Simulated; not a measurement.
**Run report: PbF₃ (charge −1), single-point calculation**

System: PbF₃, charge −1.
Method: RKS HSE06/x2c-TZVPPall.

The geometry comes from this level: r2SCAN-D4/def2-TZVPD.

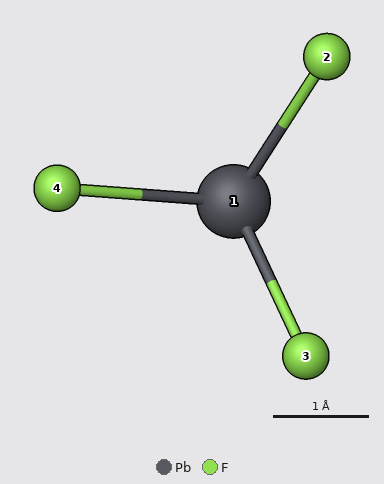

The structure (ball-and-stick view, seen on its broad side; atoms are numbered from 1 in the order of the input). Sticks mark near contacts. Bond lengths as drawn: F–Pb 2.12 Å.

## What the run reported

| quantity | value |
| --- | --- |
| outcome | refused by the program |
| hardware | 4 threads of Arm Neoverse V1, 23 GiB of memory available, shared host |

The input was spoiled on purpose: periodic. The program refused the input: “YAML parse error: error: line 2 column 3: crystal: missing field `lattice` (a structure is typed as `lattice` and `atoms`, a molecule's as `atoms` in Å alone, or read from a run's directory, `checkpoint`) --> <input>:2:3 | 1 | crystal: 2 | periodic: [true, true, true] | ^ crystal: missing field `lattice` (a structure …”

## Input file
```yaml
crystal:
  periodic: [true, true, true]
  atoms:
    - {symbol: Pb, position_ang: [0.199723, 0.765828, -0.177025]}
    - {symbol: F, position_ang: [-0.988659, -0.377605, -1.510166]}
    - {symbol: F, position_ang: [-0.912177, 0.314709, 1.571437]}
    - {symbol: F, position_ang: [1.701113, -0.702932, 0.115754]}
basis:
  gaussian: {orbitals: x2c-TZVPPall}
total_charge: -1
hamiltonian: {xc: {name: HSE06}}
scf: {omitted_lower_state_checks: [starts]}
output: {forces: true}
```

Run as:
```bash
dft run in.yaml --threads 4 --pin off --events-out ev --progress --plain --max-ram 3916MiB
```

## Output
```
Error: YAML parse error: error: line 2 column 3: crystal: missing field `lattice` (a structure is typed as `lattice` and `atoms`, a molecule's as `atoms` in Å alone, or read from a run's directory, `checkpoint`)
 --> <input>:2:3
  |
1 | crystal:
2 |   periodic: [true, true, true]
  |   ^ crystal: missing field `lattice` (a structure is typed as `lattice` and `atoms`, a molecule's as `atoms` in Å alone, or read from a run's directory, `checkpoint`)
3 |   atoms:
4 |     - {symbol: Pb, position_ang: [0.199723, 0.765828, -0.177025]}
  |
```

Cost: the run behind this (4 atoms in its input) lasted 0.05 s of wall time on 4 threads of Arm Neoverse V1. The machine was shared, so the time is rough. The program was a development build.
